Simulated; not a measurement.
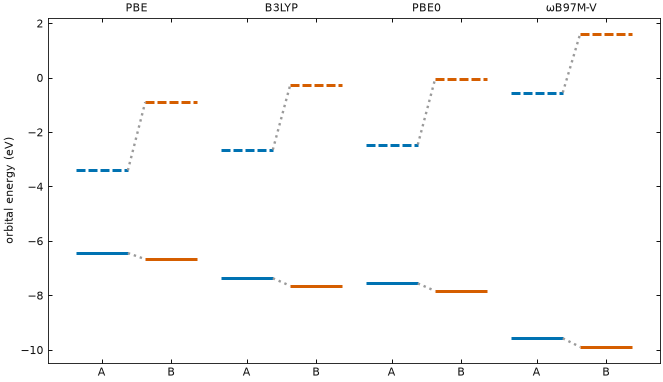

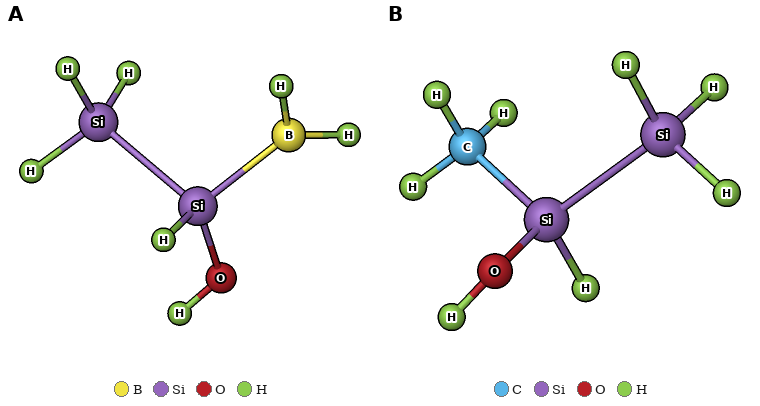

One change: A, BSi₂H₇O (SMILES B[Si@H](O)[SiH3]), becomes B, CH₈OSi₂ (SMILES C[Si@H](O)[SiH3]). BH₂ on Si is replaced by CH₃. HOMO (solid) and LUMO (dashed) computed in def2-TZVPP at PBE0-D4/def2-TZVP geometries, both minima by their frequencies, gas phase. Empty levels above zero depend strongly on the basis.

Q: What does the change do to HOMO and LUMO?

A: PBE: the HOMO falls by 0.23 eV, the LUMO rises by 2.51 eV, and the separation goes from 3.04 to 5.77 eV. B3LYP: the HOMO falls by 0.28 eV, the LUMO rises by 2.38 eV, and the separation goes from 4.72 to 7.38 eV. PBE0: the HOMO falls by 0.28 eV, the LUMO rises by 2.42 eV, and the separation goes from 5.10 to 7.80 eV. ωB97M-V: the HOMO falls by 0.32 eV, the LUMO rises by 2.16 eV, and the separation goes from 9.03 to 11.50 eV.

Q: Do the functionals agree on the effect?

A: They agree on the direction for both levels; the HOMO shift lies between −0.32 and −0.23 eV and the LUMO shift between 2.16 and 2.51 eV, while the separations themselves differ by up to 6.0 eV between functionals.
